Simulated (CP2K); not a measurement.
**CH5BFN (SMILES CB(N)F): B3LYP/6-31G(d) (spherical functions)**

Aim: the vertical ionisation energy of CH5BFN at B3LYP/6-31G* (spherical functions), from 2 runs. 

The calculation is run with CP2K 2026.2.

4 further runs of the same task are left out: 3 that didn't finish, 1 set aside as unsound or not needed. Runs told in other sessions of the task aren't counted.

### 1 The molecule

The species is CH5BFN (9 atoms), meant as a singlet with charge 0. SMILES: `CB(N)F`. Geometry: relaxed at PBE0-D4/def2-TZVP.

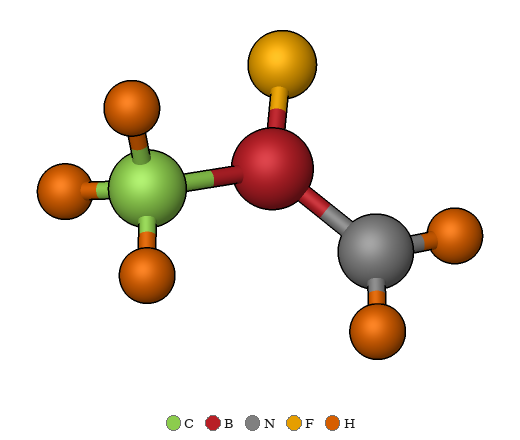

The structure, seen from a chosen angle (carbon green, boron red, nitrogen grey, fluorine amber, hydrogen orange).

### 2 A single-point energy at B3LYP/6-31G(d) (spherical functions)

The input, run.inp:

```
&GLOBAL
 PROJECT_NAME run
 RUN_TYPE ENERGY
 PRINT_LEVEL MEDIUM
&END GLOBAL
&FORCE_EVAL
 METHOD Quickstep
 &DFT
  BASIS_SET_FILE_NAME ./6_31gs.basis
  POTENTIAL_FILE_NAME POTENTIAL
  &QS
   METHOD GAPW
   EPS_DEFAULT 1.0E-10
  &END QS
  &MGRID
   CUTOFF 280
   REL_CUTOFF 50
   NGRIDS 4
  &END MGRID
  &POISSON
   PERIODIC NONE
   POISSON_SOLVER MULTIPOLE
  &END POISSON
  ! self-consistent field
  &SCF
   SCF_GUESS ATOMIC
   EPS_SCF 1.0E-07
   MAX_SCF 150
   ADDED_MOS 5
   &DIAGONALIZATION
    ALGORITHM STANDARD
   &END DIAGONALIZATION
   &MIXING
    METHOD DIRECT_P_MIXING
    ALPHA 0.4
   &END MIXING
  &END SCF
  &XC
   &XC_FUNCTIONAL
    &HYB_GGA_XC_B3LYP
    &END HYB_GGA_XC_B3LYP
   &END XC_FUNCTIONAL
   &HF
    FRACTION 0.2
    &SCREENING
     EPS_SCHWARZ 1.0E-10
    &END SCREENING
    &MEMORY
     MAX_MEMORY 1050
    &END MEMORY
   &END HF
  &END XC
  &PRINT
   &MOMENTS
    PERIODIC F
    REFERENCE COM
    MAX_MOMENT 1
   &END MOMENTS
   &MO ON
    ENERGIES T
    OCCUPATION_NUMBERS T
    NDIGITS 6
    &EACH
     QS_SCF 0
    &END EACH
    ADD_LAST NUMERIC
   &END MO
   &LOWDIN ON
   &END LOWDIN
   &HIRSHFELD OFF
   &END HIRSHFELD
  &END PRINT
 &END DFT
 ! structure
 &SUBSYS
  &CELL
   ABC 9.3 10.5 10.1
   PERIODIC NONE
  &END CELL
  &COORD
   C     -0.428400     0.964700    -0.539000
   B      0.098200    -0.482300    -0.251400
   N      0.546200    -0.928100     0.993800
   F      0.128500    -1.370900    -1.263800
   H      0.176600     1.438400    -1.318100
   H     -0.424000     1.616300     0.336600
   H     -1.450400     0.924300    -0.928000
   H      0.878700    -1.865200     1.143700
   H      0.563100    -0.343500     1.809000
  &END COORD
  &TOPOLOGY
   &CENTER_COORDINATES
   &END CENTER_COORDINATES
  &END TOPOLOGY
  &KIND C
   BASIS_SET 6-31Gs
   POTENTIAL ALL
   LEBEDEV_GRID 194
   RADIAL_GRID 100
  &END KIND
  &KIND B
   BASIS_SET 6-31Gs
   POTENTIAL ALL
   LEBEDEV_GRID 194
   RADIAL_GRID 100
  &END KIND
  &KIND N
   BASIS_SET 6-31Gs
   POTENTIAL ALL
   LEBEDEV_GRID 194
   RADIAL_GRID 100
  &END KIND
  &KIND F
   BASIS_SET 6-31Gs
   POTENTIAL ALL
   LEBEDEV_GRID 194
   RADIAL_GRID 100
  &END KIND
  &KIND H
   BASIS_SET 6-31Gs
   POTENTIAL ALL
   LEBEDEV_GRID 194
   RADIAL_GRID 100
  &END KIND
 &END SUBSYS
&END FORCE_EVAL
```

On the command line:

```bash
$ OMP_NUM_THREADS=1 cp2k.psmp -i run.inp -o run.out
```

Output:

```text
CP2K| version string:                                       CP2K version 2026.2
[...]
 GLOBAL| Method name                                                        CP2K
[...]
 GLOBAL| Run type                                                         ENERGY
[...]
 DFT| Spin restricted Kohn-Sham (RKS) calculation                            RKS
 DFT| Multiplicity                                                             1
[...]
 DFT| Charge                                                                   0
[...]
 FUNCTIONAL| HYB_GGA_XC_B3LYP:
[...]
 QS| Method:                                                                GAPW
[...]
 QS| Density cutoff [a.u.]:                                                140.0
[...]
 QS| Relative density cutoff [a.u.]:                                        25.0
[...]
                             - Atoms:                                          9
[...]
                             - Spherical basis functions:                     66
[...]
 Number of electrons:                                                         32
[...]
     1 P_Mix/Diag. 0.40E+00    6.6     0.86267969      -221.1855878567 -2.21E+02
[...]
    14 DIIS/Diag.  0.96E-07    2.2     0.00000004      -220.6739154274 -2.56E-13
  *** SCF run converged in    14 steps ***
[...]
  Overlap energy of the core charge distribution:               0.00001235559920
  Self energy of the core charge distribution:               -204.78042065018786
  Core Hamiltonian energy:                                    -22.91730898674066
  Hartree energy:                                              58.05055364957172
  Exchange-correlation energy:                                 -9.05674802729995
  Hartree-Fock Exchange energy:                                -5.53062461767603
[...]
                     Mulliken Population Analysis
 #  Atom  Element  Kind  Atomic population                           Net charge
       1     C        1          6.617320                             -0.617320
       2     B        2          4.468503                              0.531497
       3     N        3          7.728940                             -0.728940
       4     F        4          9.282632                             -0.282632
       5     H        5          0.842303                              0.157697
       6     H        5          0.865973                              0.134027
       7     H        5          0.841643                              0.158357
       8     H        5          0.675228                              0.324772
       9     H        5          0.677458                              0.322542
 # Total charge                             32.000000                 -0.000000
[...]
  Dipole moment [Debye]
    X=  0.4036526E+00 Y=  0.3189675E+00 Z=  0.2051336E+01  Total=      2.1148655
 ENERGY| Total FORCE_EVAL ( QS ) energy [hartree]           -220.673915427397816
[...]
```

Wall time 38 s (1 thread of Intel Xeon Platinum 8259CL at 2.50GHz (Skylake/Cascade Lake), shared host); peak memory 0.62 GiB.

### 3 The doublet cation at the same level

The input, molecule.inp:

```
&GLOBAL
  PROJECT_NAME molecule
  RUN_TYPE ENERGY
  PRINT_LEVEL MEDIUM
&END GLOBAL

&FORCE_EVAL
  METHOD Quickstep
  &DFT
    BASIS_SET_FILE_NAME ./6_31gs.basis
    POTENTIAL_FILE_NAME POTENTIAL
    CHARGE 1
    MULTIPLICITY 2
    UNRESTRICTED_KOHN_SHAM T
    &QS
      METHOD GAPW
      EPS_DEFAULT 1.0E-10
    &END QS
    &MGRID
      CUTOFF 280
      REL_CUTOFF 50
      NGRIDS 4
    &END MGRID
    &POISSON
      PERIODIC NONE
      POISSON_SOLVER MULTIPOLE
    &END POISSON
    &SCF
      SCF_GUESS ATOMIC
      EPS_SCF 1.0E-07
      MAX_SCF 100
      ADDED_MOS 5
      &DIAGONALIZATION
        ALGORITHM STANDARD
      &END DIAGONALIZATION
      &MIXING
        METHOD DIRECT_P_MIXING
        ALPHA 0.4
      &END MIXING
    &END SCF
    &XC
      &XC_FUNCTIONAL
        &HYB_GGA_XC_B3LYP
        &END HYB_GGA_XC_B3LYP
      &END XC_FUNCTIONAL
      &HF
        FRACTION 0.2
        &SCREENING
          EPS_SCHWARZ 1.0E-10
          SCREEN_ON_INITIAL_P F
        &END SCREENING
        &INTERACTION_POTENTIAL
          POTENTIAL_TYPE COULOMB
        &END INTERACTION_POTENTIAL
        &MEMORY
          MAX_MEMORY 1050
        &END MEMORY
      &END HF
    &END XC
    &PRINT
      &MOMENTS
        PERIODIC F
        REFERENCE COM
        MAX_MOMENT 1
      &END MOMENTS
      &MO ON
        ENERGIES T
        OCCUPATION_NUMBERS T
        NDIGITS 6
        &EACH
          QS_SCF 0
        &END EACH
        ADD_LAST NUMERIC
      &END MO
      &LOWDIN ON
      &END LOWDIN
      &HIRSHFELD OFF
      &END HIRSHFELD
      &MO_MOLDEN ON
        NDIGITS 8
      &END MO_MOLDEN
    &END PRINT
  &END DFT
  &SUBSYS
    &CELL
      ABC [angstrom] 9.3 10.5 10.1
      PERIODIC NONE
    &END CELL
    &COORD
      C     -0.428400     0.964700    -0.539000
      B      0.098200    -0.482300    -0.251400
      N      0.546200    -0.928100     0.993800
      F      0.128500    -1.370900    -1.263800
      H      0.176600     1.438400    -1.318100
      H     -0.424000     1.616300     0.336600
      H     -1.450400     0.924300    -0.928000
      H      0.878700    -1.865200     1.143700
      H      0.563100    -0.343500     1.809000
    &END COORD
    &TOPOLOGY
      &CENTER_COORDINATES
      &END CENTER_COORDINATES
    &END TOPOLOGY
    &KIND C
      BASIS_SET 6-31Gs
      POTENTIAL ALL
      LEBEDEV_GRID 194
      RADIAL_GRID 100
    &END KIND
    &KIND B
      BASIS_SET 6-31Gs
      POTENTIAL ALL
      LEBEDEV_GRID 194
      RADIAL_GRID 100
    &END KIND
    &KIND N
      BASIS_SET 6-31Gs
      POTENTIAL ALL
      LEBEDEV_GRID 194
      RADIAL_GRID 100
    &END KIND
    &KIND F
      BASIS_SET 6-31Gs
      POTENTIAL ALL
      LEBEDEV_GRID 194
      RADIAL_GRID 100
    &END KIND
    &KIND H
      BASIS_SET 6-31Gs
      POTENTIAL ALL
      LEBEDEV_GRID 194
      RADIAL_GRID 100
    &END KIND
  &END SUBSYS
&END FORCE_EVAL
```

On the command line:

```bash
$ OMP_NUM_THREADS=1 cp2k.psmp molecule.inp > molecule.out
```

Output (excerpt; [...] marks lines left out):

```text
CP2K| version string:                                       CP2K version 2026.2
[...]
 GLOBAL| Method name                                                        CP2K
[...]
 GLOBAL| Run type                                                         ENERGY
[...]
 DFT| Spin unrestricted (spin-polarized) Kohn-Sham calculation               UKS
 DFT| Multiplicity                                                             2
[...]
 DFT| Charge                                                                   1
[...]
 FUNCTIONAL| HYB_GGA_XC_B3LYP:
[...]
 QS| Method:                                                                GAPW
[...]
 QS| Density cutoff [a.u.]:                                                140.0
[...]
 QS| Relative density cutoff [a.u.]:                                        25.0
[...]
                             - Atoms:                                          9
[...]
                             - Spherical basis functions:                     66
[...]
 Number of electrons:                                                         16
[...]
     1 P_Mix/Diag. 0.40E+00    8.4     0.43191631      -216.9208646709 -2.17E+02
[...]
    31 DIIS/Diag.  0.26E-06    4.1     0.00000008      -220.2857627344 -5.46E-12
  *** SCF run converged in    31 steps ***
[...]
  Overlap energy of the core charge distribution:               0.00001235559920
  Self energy of the core charge distribution:               -204.78042065018786
  Core Hamiltonian energy:                                    -23.30421069769264
  Hartree energy:                                              58.51467816089536
  Exchange-correlation energy:                                 -8.77874047230778
  Hartree-Fock Exchange energy:                                -5.46500463408704
[...]
  Ideal and single determinant S**2 :                    0.750000       0.754319
[...]
                     Mulliken Population Analysis
 #  Atom  Element  Kind  Atomic population (alpha,beta) Net charge  Spin moment
       1     C        1         3.340760     3.313903    -0.654662     0.026857
       2     B        2         2.181812     2.225412     0.592776    -0.043599
[...]
  Dipole moment [Debye]
    X=  0.1387847E+01 Y= -0.7997846E-01 Z=  0.5534437E+01  Total=      5.7063572
 ENERGY| Total FORCE_EVAL ( QS ) energy [hartree]           -220.285762734376249
[...]
```

Wall time 2.3 min (1 thread of Intel Xeon Platinum 8259CL at 2.50GHz (Skylake/Cascade Lake), shared host); peak memory 0.75 GiB.

### 4 Outcome

At B3LYP/6-31G* (spherical functions):

| quantity | value |
| --- | --- |
| singlet CH5BFN: total energy | -220.67392 Eh |
| singlet CH5BFN: dipole moment | 2.11 D |
| singlet CH5BFN: HOMO energy | -7.54 eV |
| singlet CH5BFN: LUMO energy | 1.87 eV |
| singlet CH5BFN: HOMO–LUMO gap | 9.41 eV |
| doublet cation: total energy | -220.28576 Eh |
| doublet cation: HOMO energy (highest over α and β) | -15.17 eV |
| doublet cation: LUMO energy (lowest over α and β) | -13.52 eV |
| doublet cation: ⟨S²⟩ | 0.754 |
| vertical ionisation energy (to the doublet cation) | 10.562 eV |

In words: The vertical ionisation energy comes to 10.56 eV (244 kcal/mol). −ε(HOMO) before ionisation, 7.54 eV, is 3.03 eV below this ionisation energy.
